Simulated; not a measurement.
# Thickness series of a HfB2/SiC/ZrB2 junction, part 5 of 6

How fast does the current through HfB2/SiC/ZrB2 fall with each added layer? The lower electrode is HfB2 AlB2(0001), the upper one ZrB2 AlB2(0001); the barrier is SiC zinc blende(111) (whole bilayers). In the first transport cell, after relaxation, the nearest pair of electrode and barrier is B–Si at 2.93 Å, along the normal, too long for a bond, at the lower face and B–Si at 2.77 Å, at a slant, too long for a bond, at the upper one. A gap without bonds adds to the barrier. All share a net of side 3.15 Å, which strains the lower electrode by +0.0 %, the upper one by -0.9 % and the barrier by +1.7 %, against typed lattice constants near PBE's. The first steps treat the bulk electrodes alone.

PBE DFT, plane waves, PAW files (the session's first sound run).

So far, transmission at the Fermi level (a spin, zone mean): step 5 (the open system: T(E)) 0.0684; step 6 (conductance, atomic planes in the barrier 4, gap between the electrodes 7.69 Å) 0.122; step 7 (conductance, 52 atoms) 0.0515.

## Step 8: Conductance, atomic planes in the barrier 8, gap between the electrodes 12.71 Å

Level of this step: PBE DFT, plane waves, PAW files; ballistic transmission by layer matching between semi-infinite leads.

System of this step: HfB2/SiC/ZrB2. The cell holds 54 atoms: 32 B, 7 Hf, 4 C, 4 Si and 7 Zr. Its edges and angles: a = 3.150 Å, b = 3.150 Å, c = 75.884 Å, α = 90.0°, β = 90.0°, γ = 120.0°. Regions: left electrode, 23 atoms (16 B and 7 Hf); barrier, 8 atoms (4 C and 4 Si); right electrode, 23 atoms (16 B and 7 Zr). Vacuum lies along c.

Barrier layers are added or taken out in the middle, and the relaxed faces stay.

Input file input.yaml:

```yaml
crystal:
  lattice:
    - [3.15, 0.0, 0.0]
    - [-1.575, 2.7279800219, 0.0]
    - [0.0, 0.0, 75.8836061402]
  atoms:
    - { symbol: B, position: [0.33333333, 0.66666667, 0.0922465386] }
    - { symbol: B, position: [0.66666667, 0.33333333, 0.0922465386] }
    - { symbol: Hf, position: [0.0, 0.0, 0.1152111867] }
    - { symbol: B, position: [0.33333333, 0.66666667, 0.1381758348] }
    - { symbol: B, position: [0.66666667, 0.33333333, 0.1381758348] }
    - { symbol: Hf, position: [0.0, 0.0, 0.1611404828] }
    - { symbol: B, position: [0.33333333, 0.66666667, 0.1841051309] }
    - { symbol: B, position: [0.66666667, 0.33333333, 0.1841051309] }
    - { symbol: Hf, position: [0.0, 0.0, 0.207069779] }
    - { symbol: B, position: [0.33333333, 0.66666667, 0.2300344271] }
    - { symbol: B, position: [0.66666667, 0.33333333, 0.2300344271] }
    - { symbol: Hf, position: [0.0, 0.0, 0.2529990752] }
    - { symbol: B, position: [0.33333333, 0.66666667, 0.2759637233] }
    - { symbol: B, position: [0.66666667, 0.33333333, 0.2759637233] }
    - { symbol: Hf, position: [0.0, 0.0, 0.2989283714] }
    - { symbol: B, position: [0.33333333, 0.66666667, 0.3218930195] }
    - { symbol: B, position: [0.66666667, 0.33333333, 0.3218930195] }
    - { symbol: Hf, position: [0.0, 0.0, 0.3448576676] }
    - { symbol: B, position: [0.33333333, 0.66666667, 0.3678223157] }
    - { symbol: B, position: [0.66666667, 0.33333333, 0.3678223157] }
    - { symbol: Hf, position: [0.0, 0.0, 0.3907869638] }
    - { symbol: B, position: [0.33333333, 0.66666667, 0.4125365652] }
    - { symbol: B, position: [0.66666667, 0.33333333, 0.4125348907] }
    - { symbol: C, position: [0.0, 0.0, 0.4465181035] }
    - { symbol: Si, position: [0.33333333, 0.66666667, 0.4511287046] }
    - { symbol: C, position: [0.33333333, 0.66666667, 0.4775185074] }
    - { symbol: Si, position: [0.66666667, 0.33333333, 0.4849958142] }
    - { symbol: C, position: [0.66666667, 0.33333333, 0.5106020155] }
    - { symbol: Si, position: [0.0, 0.0, 0.5180793223] }
    - { symbol: C, position: [0.0, 0.0, 0.5436855236] }
    - { symbol: Si, position: [0.33333333, 0.66666667, 0.5521912301] }
    - { symbol: B, position: [0.66666667, 0.33333333, 0.5796690202] }
    - { symbol: B, position: [0.0, 0.0, 0.5803476754] }
    - { symbol: Zr, position: [0.33333333, 0.66666667, 0.603140958] }
    - { symbol: B, position: [0.66666667, 0.33333333, 0.626572689] }
    - { symbol: B, position: [0.0, 0.0, 0.626572689] }
    - { symbol: Zr, position: [0.33333333, 0.66666667, 0.65000442] }
    - { symbol: B, position: [0.66666667, 0.33333333, 0.6734361511] }
    - { symbol: B, position: [0.0, 0.0, 0.6734361511] }
    - { symbol: Zr, position: [0.33333333, 0.66666667, 0.6968678821] }
    - { symbol: B, position: [0.66666667, 0.33333333, 0.7202996131] }
    - { symbol: B, position: [0.0, 0.0, 0.7202996131] }
    - { symbol: Zr, position: [0.33333333, 0.66666667, 0.7437313442] }
    - { symbol: B, position: [0.66666667, 0.33333333, 0.7671630752] }
    - { symbol: B, position: [0.0, 0.0, 0.7671630752] }
    - { symbol: Zr, position: [0.33333333, 0.66666667, 0.7905948063] }
    - { symbol: B, position: [0.66666667, 0.33333333, 0.8140265373] }
    - { symbol: B, position: [0.0, 0.0, 0.8140265373] }
    - { symbol: Zr, position: [0.33333333, 0.66666667, 0.8374582683] }
    - { symbol: B, position: [0.66666667, 0.33333333, 0.8608899994] }
    - { symbol: B, position: [0.0, 0.0, 0.8608899994] }
    - { symbol: Zr, position: [0.33333333, 0.66666667, 0.8843217304] }
    - { symbol: B, position: [0.66666667, 0.33333333, 0.9077534614] }
    - { symbol: B, position: [0.0, 0.0, 0.9077534614] }
kpoints:
  mp_grid: { grid: [12, 12, 1] }
scf:
  occupations: { method: fermi_dirac, width: 0.1 }
  max_iter: 150
hamiltonian:
  xc: pbe
output:
  transmission:
    kmesh: [30, 30]
    e_range: [-0.26, 0.27]
    de: 0.0375
    leads: [[9, 12], [42, 45]]
```

Started as:

```
dft run input.yaml --threads 4 --pin off --max-ram 10240MiB --backend cpu --events-out ev --progress --plain --runs-dir out
```

Numbers of over 12 decimals in the logs are rounded to 6 here.

The log of the run:

```text
[...]
Crystal: 54 atoms, lattice volume = 652.078 Å³
Basis set: ecut = 420 eV, 12613 PW (Γ)
Bands: 251, of which v1, the nominal top of the filled ones, is band 197 counted from 1 (196 counted from 0)
Symmetry: 6 space group operations
[...]
k-points: 19 of 144 (time reversal used)
[...]
channels       : 3.344444e-1 a spin
[...]
slowest decay  : 0.0269 /Å at (0.4333, 0.1333)
[...]
filled         : 94.1 meV under the level at which it is neutral
    channels       : 3.077778e-1 a spin
[...]
slowest decay  : 0.0107 /Å at (0.1000, 0.0667)
  junction   : crystal 0 to crystal 1, 21.11 to 54.85 Å
    transmission   : 1.721211e-2 a spin
[...]
resistance     : 5.4372e-2 Ω µm² beyond half of each lead's own
[key lines of the parts left out:]
SCF converged after 12 iterations
Free energy (F): -147907.977426 eV
Fermi energy:    12.237428 eV
```

Elapsed: 9 min, on 4 threads of Arm Neoverse N1, shared host; peak memory 4.6 GiB.

One spin. Transmission, zone mean against energy, zero at the Fermi level:

```csv
energy (eV),"transmission, zone mean"
-0.260,0.0218
-0.223,0.0214
-0.185,0.0219
-0.147,0.0208
-0.110,0.0192
-0.072,0.0262
-0.035,0.0183
0.003,0.0172
0.040,0.0192
0.077,0.0163
0.115,0.0167
0.152,0.0126
0.190,0.0119
0.228,0.0111
0.265,0.0122
```

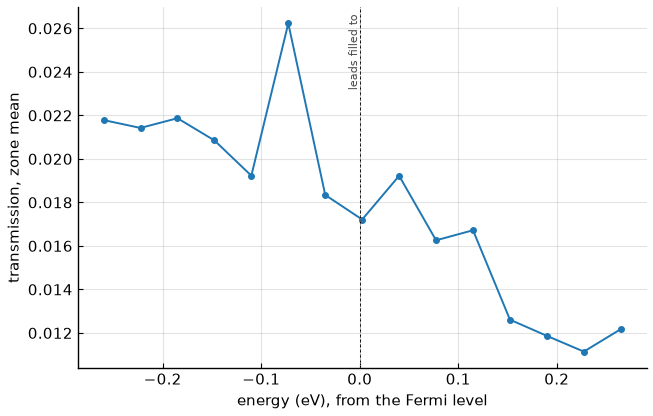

Transmission, zone mean against energy.

G = 1.7e13 S/m² (1/G = 0.0579 Ω µm²), 0.34 times the step before of this kind. The largest error estimate is 86 %, from the leads' potential steps. In the worse lead the potential repeats within 60 meV, which the program flags as too much for a lead, so G carries that doubt.

## Step 9: Conductance on a fine mesh, atomic planes in the barrier 10, gap between the electrodes 15.22 Å

System of this step: HfB2/SiC/ZrB2. The cell holds 56 atoms: 32 B, 7 Hf, 5 C, 5 Si and 7 Zr. Its edges and angles: a = 3.150 Å, b = 3.150 Å, c = 78.394 Å, α = 90.0°, β = 90.0°, γ = 120.0°. Regions: left electrode, 23 atoms (16 B and 7 Hf); barrier, 10 atoms (5 C and 5 Si); right electrode, 23 atoms (16 B and 7 Zr). Vacuum lies along c.

Barrier layers are added or taken out in the middle, and the relaxed faces stay.

Input file input.yaml:

```yaml
crystal:
  lattice:
    - [3.15, 0.0, 0.0]
    - [-1.575, 2.7279800219, 0.0]
    - [0.0, 0.0, 78.3941020392]
  atoms:
    - { symbol: B, position: [0.33333333, 0.66666667, 0.0892924317] }
    - { symbol: B, position: [0.66666667, 0.33333333, 0.0892924317] }
    - { symbol: Hf, position: [0.0, 0.0, 0.1115216589] }
    - { symbol: B, position: [0.33333333, 0.66666667, 0.1337508862] }
    - { symbol: B, position: [0.66666667, 0.33333333, 0.1337508862] }
    - { symbol: Hf, position: [0.0, 0.0, 0.1559801135] }
    - { symbol: B, position: [0.33333333, 0.66666667, 0.1782093408] }
    - { symbol: B, position: [0.66666667, 0.33333333, 0.1782093408] }
    - { symbol: Hf, position: [0.0, 0.0, 0.200438568] }
    - { symbol: B, position: [0.33333333, 0.66666667, 0.2226677953] }
    - { symbol: B, position: [0.66666667, 0.33333333, 0.2226677953] }
    - { symbol: Hf, position: [0.0, 0.0, 0.2448970226] }
    - { symbol: B, position: [0.33333333, 0.66666667, 0.2671262499] }
    - { symbol: B, position: [0.66666667, 0.33333333, 0.2671262499] }
    - { symbol: Hf, position: [0.0, 0.0, 0.2893554771] }
    - { symbol: B, position: [0.33333333, 0.66666667, 0.3115847044] }
    - { symbol: B, position: [0.66666667, 0.33333333, 0.3115847044] }
    - { symbol: Hf, position: [0.0, 0.0, 0.3338139317] }
    - { symbol: B, position: [0.33333333, 0.66666667, 0.356043159] }
    - { symbol: B, position: [0.66666667, 0.33333333, 0.356043159] }
    - { symbol: Hf, position: [0.0, 0.0, 0.3782723862] }
    - { symbol: B, position: [0.33333333, 0.66666667, 0.3993254775] }
    - { symbol: B, position: [0.66666667, 0.33333333, 0.3993238567] }
    - { symbol: C, position: [0.0, 0.0, 0.4322187897] }
    - { symbol: Si, position: [0.33333333, 0.66666667, 0.4366817407] }
    - { symbol: C, position: [0.33333333, 0.66666667, 0.4622264354] }
    - { symbol: Si, position: [0.66666667, 0.33333333, 0.4694642886] }
    - { symbol: C, position: [0.66666667, 0.33333333, 0.4942504759] }
    - { symbol: Si, position: [0.0, 0.0, 0.5014883291] }
    - { symbol: C, position: [0.0, 0.0, 0.5262745164] }
    - { symbol: Si, position: [0.33333333, 0.66666667, 0.5335123696] }
    - { symbol: C, position: [0.33333333, 0.66666667, 0.5582985569] }
    - { symbol: Si, position: [0.66666667, 0.33333333, 0.5665318763] }
    - { symbol: B, position: [0.0, 0.0, 0.5931297165] }
    - { symbol: B, position: [0.33333333, 0.66666667, 0.5937866385] }
    - { symbol: Zr, position: [0.66666667, 0.33333333, 0.615849988] }
    - { symbol: B, position: [0.0, 0.0, 0.6385313403] }
    - { symbol: B, position: [0.33333333, 0.66666667, 0.6385313403] }
    - { symbol: Zr, position: [0.66666667, 0.33333333, 0.6612126927] }
    - { symbol: B, position: [0.0, 0.0, 0.683894045] }
    - { symbol: B, position: [0.33333333, 0.66666667, 0.683894045] }
    - { symbol: Zr, position: [0.66666667, 0.33333333, 0.7065753973] }
    - { symbol: B, position: [0.0, 0.0, 0.7292567497] }
    - { symbol: B, position: [0.33333333, 0.66666667, 0.7292567497] }
    - { symbol: Zr, position: [0.66666667, 0.33333333, 0.751938102] }
    - { symbol: B, position: [0.0, 0.0, 0.7746194543] }
    - { symbol: B, position: [0.33333333, 0.66666667, 0.7746194543] }
    - { symbol: Zr, position: [0.66666667, 0.33333333, 0.7973008067] }
    - { symbol: B, position: [0.0, 0.0, 0.819982159] }
    - { symbol: B, position: [0.33333333, 0.66666667, 0.819982159] }
    - { symbol: Zr, position: [0.66666667, 0.33333333, 0.8426635113] }
    - { symbol: B, position: [0.0, 0.0, 0.8653448637] }
    - { symbol: B, position: [0.33333333, 0.66666667, 0.8653448637] }
    - { symbol: Zr, position: [0.66666667, 0.33333333, 0.888026216] }
    - { symbol: B, position: [0.0, 0.0, 0.9107075683] }
    - { symbol: B, position: [0.33333333, 0.66666667, 0.9107075683] }
kpoints:
  mp_grid: { grid: [12, 12, 1] }
scf:
  occupations: { method: fermi_dirac, width: 0.1 }
  max_iter: 150
hamiltonian:
  xc: pbe
output:
  transmission:
    kmesh: [30, 30]
    e_range: [-0.26, 0.27]
    de: 0.0375
    leads: [[9, 12], [44, 47]]
```

The log of the run:

```text
[...]
Crystal: 56 atoms, lattice volume = 673.651 Å³
Basis set: ecut = 420 eV, 13029 PW (Γ)
Bands: 257, of which v1, the nominal top of the filled ones, is band 201 counted from 1 (200 counted from 0)
Symmetry: 6 space group operations
[...]
k-points: 19 of 144 (time reversal used)
[...]
channels       : 3.344444e-1 a spin
[...]
slowest decay  : 0.0269 /Å at (0.4333, 0.1333)
[...]
filled         : 93.7 meV under the level at which it is neutral
    channels       : 3.077778e-1 a spin
[...]
slowest decay  : 0.0113 /Å at (0.1000, 0.0667)
  junction   : crystal 0 to crystal 1, 21.11 to 57.36 Å
    transmission   : 6.557503e-3 a spin
[...]
resistance     : 1.4911e-1 Ω µm² beyond half of each lead's own
[key lines of the parts left out:]
SCF converged after 12 iterations
Free energy (F): -148795.086100 eV
Fermi energy:    12.168022 eV
```

The job ended after 9.6 min (4 threads; peak memory 4.9 GiB; 37 min of CPU time).

G = 6.5e12 S/m² (1/G = 0.153 Ω µm²), 0.38 times the step before of this kind. The largest error estimate is 90 %, from the leads' potential steps. In the worse lead the potential repeats within 60 meV, which the program flags as too much for a lead, so G carries that doubt.

## Step 10: Conductance on a fine mesh, atomic planes in the barrier 12, gap between the electrodes 17.73 Å

System of this step: HfB2/SiC/ZrB2. The cell holds 58 atoms: 32 B, 7 Hf, 6 C, 6 Si and 7 Zr. Its edges and angles: a = 3.150 Å, b = 3.150 Å, c = 80.905 Å, α = 90.0°, β = 90.0°, γ = 120.0°. Regions: left electrode, 23 atoms (16 B and 7 Hf); barrier, 12 atoms (6 C and 6 Si); right electrode, 23 atoms (16 B and 7 Zr). Vacuum lies along c.

Barrier layers are added or taken out in the middle, and the relaxed faces stay.

Input file input.yaml:

```yaml
crystal:
  lattice:
    - [3.15, 0.0, 0.0]
    - [-1.575, 2.7279800219, 0.0]
    - [0.0, 0.0, 80.9045979382]
  atoms:
    - { symbol: B, position: [0.33333333, 0.66666667, 0.0865216586] }
    - { symbol: B, position: [0.66666667, 0.33333333, 0.0865216586] }
    - { symbol: Hf, position: [0.0, 0.0, 0.1080611057] }
    - { symbol: B, position: [0.33333333, 0.66666667, 0.1296005529] }
    - { symbol: B, position: [0.66666667, 0.33333333, 0.1296005529] }
    - { symbol: Hf, position: [0.0, 0.0, 0.15114] }
    - { symbol: B, position: [0.33333333, 0.66666667, 0.1726794472] }
    - { symbol: B, position: [0.66666667, 0.33333333, 0.1726794472] }
    - { symbol: Hf, position: [0.0, 0.0, 0.1942188943] }
    - { symbol: B, position: [0.33333333, 0.66666667, 0.2157583415] }
    - { symbol: B, position: [0.66666667, 0.33333333, 0.2157583415] }
    - { symbol: Hf, position: [0.0, 0.0, 0.2372977886] }
    - { symbol: B, position: [0.33333333, 0.66666667, 0.2588372358] }
    - { symbol: B, position: [0.66666667, 0.33333333, 0.2588372358] }
    - { symbol: Hf, position: [0.0, 0.0, 0.2803766829] }
    - { symbol: B, position: [0.33333333, 0.66666667, 0.30191613] }
    - { symbol: B, position: [0.66666667, 0.33333333, 0.30191613] }
    - { symbol: Hf, position: [0.0, 0.0, 0.3234555772] }
    - { symbol: B, position: [0.33333333, 0.66666667, 0.3449950243] }
    - { symbol: B, position: [0.66666667, 0.33333333, 0.3449950243] }
    - { symbol: Hf, position: [0.0, 0.0, 0.3665344715] }
    - { symbol: B, position: [0.33333333, 0.66666667, 0.3869342785] }
    - { symbol: B, position: [0.66666667, 0.33333333, 0.386932708] }
    - { symbol: C, position: [0.0, 0.0, 0.4188069006] }
    - { symbol: Si, position: [0.33333333, 0.66666667, 0.4231313647] }
    - { symbol: C, position: [0.33333333, 0.66666667, 0.4478833993] }
    - { symbol: Si, position: [0.66666667, 0.33333333, 0.4548966596] }
    - { symbol: C, position: [0.66666667, 0.33333333, 0.4789137234] }
    - { symbol: Si, position: [0.0, 0.0, 0.4859269837] }
    - { symbol: C, position: [0.0, 0.0, 0.5099440475] }
    - { symbol: Si, position: [0.33333333, 0.66666667, 0.5169573079] }
    - { symbol: C, position: [0.33333333, 0.66666667, 0.5409743717] }
    - { symbol: Si, position: [0.66666667, 0.33333333, 0.547987632] }
    - { symbol: C, position: [0.66666667, 0.33333333, 0.5720046958] }
    - { symbol: Si, position: [0.0, 0.0, 0.5799825327] }
    - { symbol: B, position: [0.33333333, 0.66666667, 0.6057550333] }
    - { symbol: B, position: [0.66666667, 0.33333333, 0.6063915708] }
    - { symbol: Zr, position: [0.0, 0.0, 0.6277702874] }
    - { symbol: B, position: [0.33333333, 0.66666667, 0.64974783] }
    - { symbol: B, position: [0.66666667, 0.33333333, 0.64974783] }
    - { symbol: Zr, position: [0.0, 0.0, 0.6717253726] }
    - { symbol: B, position: [0.33333333, 0.66666667, 0.6937029152] }
    - { symbol: B, position: [0.66666667, 0.33333333, 0.6937029152] }
    - { symbol: Zr, position: [0.0, 0.0, 0.7156804579] }
    - { symbol: B, position: [0.33333333, 0.66666667, 0.7376580005] }
    - { symbol: B, position: [0.66666667, 0.33333333, 0.7376580005] }
    - { symbol: Zr, position: [0.0, 0.0, 0.7596355431] }
    - { symbol: B, position: [0.33333333, 0.66666667, 0.7816130857] }
    - { symbol: B, position: [0.66666667, 0.33333333, 0.7816130857] }
    - { symbol: Zr, position: [0.0, 0.0, 0.8035906283] }
    - { symbol: B, position: [0.33333333, 0.66666667, 0.8255681709] }
    - { symbol: B, position: [0.66666667, 0.33333333, 0.8255681709] }
    - { symbol: Zr, position: [0.0, 0.0, 0.8475457136] }
    - { symbol: B, position: [0.33333333, 0.66666667, 0.8695232562] }
    - { symbol: B, position: [0.66666667, 0.33333333, 0.8695232562] }
    - { symbol: Zr, position: [0.0, 0.0, 0.8915007988] }
    - { symbol: B, position: [0.33333333, 0.66666667, 0.9134783414] }
    - { symbol: B, position: [0.66666667, 0.33333333, 0.9134783414] }
kpoints:
  mp_grid: { grid: [12, 12, 1] }
scf:
  occupations: { method: fermi_dirac, width: 0.1 }
  max_iter: 150
hamiltonian:
  xc: pbe
output:
  transmission:
    kmesh: [30, 30]
    e_range: [-0.26, 0.27]
    de: 0.0375
    leads: [[9, 12], [46, 49]]
```

The log of the run:

```text
[...]
Crystal: 58 atoms, lattice volume = 695.224 Å³
Basis set: ecut = 420 eV, 13435 PW (Γ)
Bands: 263, of which v1, the nominal top of the filled ones, is band 205 counted from 1 (204 counted from 0)
Symmetry: 6 space group operations
[...]
k-points: 19 of 144 (time reversal used)
[...]
channels       : 3.344444e-1 a spin
[...]
slowest decay  : 0.0269 /Å at (0.4333, 0.1333)
[...]
filled         : 93.6 meV under the level at which it is neutral
    channels       : 3.077778e-1 a spin
[...]
slowest decay  : 0.0115 /Å at (0.1000, 0.0667)
  junction   : crystal 0 to crystal 1, 20.77 to 59.87 Å
    transmission   : 1.950691e-3 a spin
[...]
resistance     : 5.3155e-1 Ω µm² beyond half of each lead's own
[key lines of the parts left out:]
SCF converged after 12 iterations
Free energy (F): -149682.201199 eV
Fermi energy:    12.101651 eV
```

Wall time 9.7 min (4 threads); peak memory 5.1 GiB; 37 min of CPU time.

G = 1.9e12 S/m² (1/G = 0.535 Ω µm²), 0.29 times the step before of this kind. The largest error estimate is 82 %, from the leads' potential steps. In the worse lead the potential repeats within 69 meV, which the program flags as too much for a lead, so G carries that doubt.

## Step 11: The series together

Times are for 4 threads of Arm Neoverse N1, shared host. The runs compared:

```csv
no.,gap between the electrodes (Å),junction conductance (S/m²),resistance-area product beyond the leads (Ω um²),time,memory (GiB)
1,7.69,1.09e14,0.005552,7.2 min,4.2
2,10.2,5.12e13,0.01597,7.7 min,4.4
3,12.71,1.73e13,0.05437,9 min,4.6
4,15.22,6.55e12,0.1491,9.6 min,4.9
5,17.73,1.87e12,0.5315,9.7 min,5.1
```

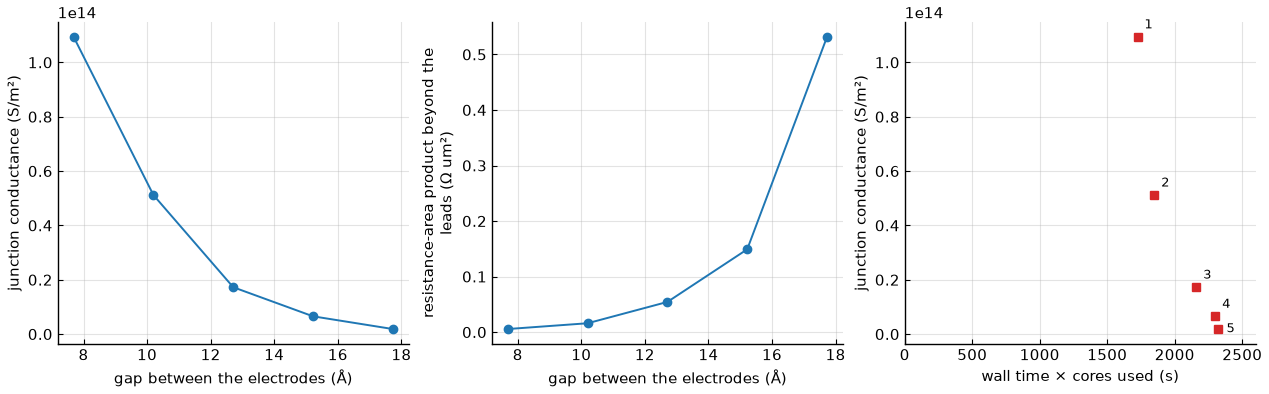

The series as plots; the last panel sets the first result against cost, with the runs numbered as in the table.

The runs together. Table of transmission, zone mean by energy, zero at the Fermi level:

```csv
energy (eV),7.69,10.2,12.71,15.22,17.73
-0.260,0.0997,0.0558,0.0218,0.00848,0.00339
-0.223,0.102,0.0601,0.0214,0.00807,0.00316
-0.185,0.114,0.0656,0.0219,0.00774,0.00303
-0.147,0.100,0.0603,0.0208,0.00735,0.00292
-0.110,0.112,0.0620,0.0192,0.00733,0.00256
-0.072,0.115,0.0656,0.0262,0.00937,0.00268
-0.035,0.124,0.0602,0.0183,0.00785,0.00219
0.003,0.122,0.0515,0.0172,0.00656,0.00195
0.040,0.121,0.0552,0.0192,0.00709,0.00196
0.077,0.114,0.0498,0.0163,0.00534,0.00172
0.115,0.110,0.0479,0.0167,0.00554,0.00181
0.152,0.104,0.0431,0.0126,0.00438,0.00126
0.190,0.118,0.0440,0.0119,0.00397,0.00111
0.228,0.113,0.0444,0.0111,0.00362,1.0e-3
0.265,0.109,0.0437,0.0122,0.00348,9.3e-4
```

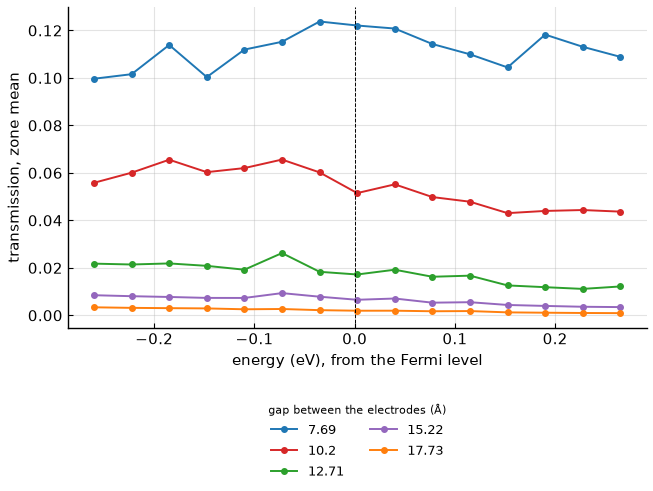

Transmission, zone mean against energy.

(Continued in part 6 of 6.)

[Logs are printed without paths, hosts, clocks, repeated set-up lines and the standing remarks that a program may print on its own settings, such as how far it seeks lower states.]

[Hosts, paths, dates, database ids (printed as entryN), source tags and the programs' standing remarks are cut or masked in the printed files.]
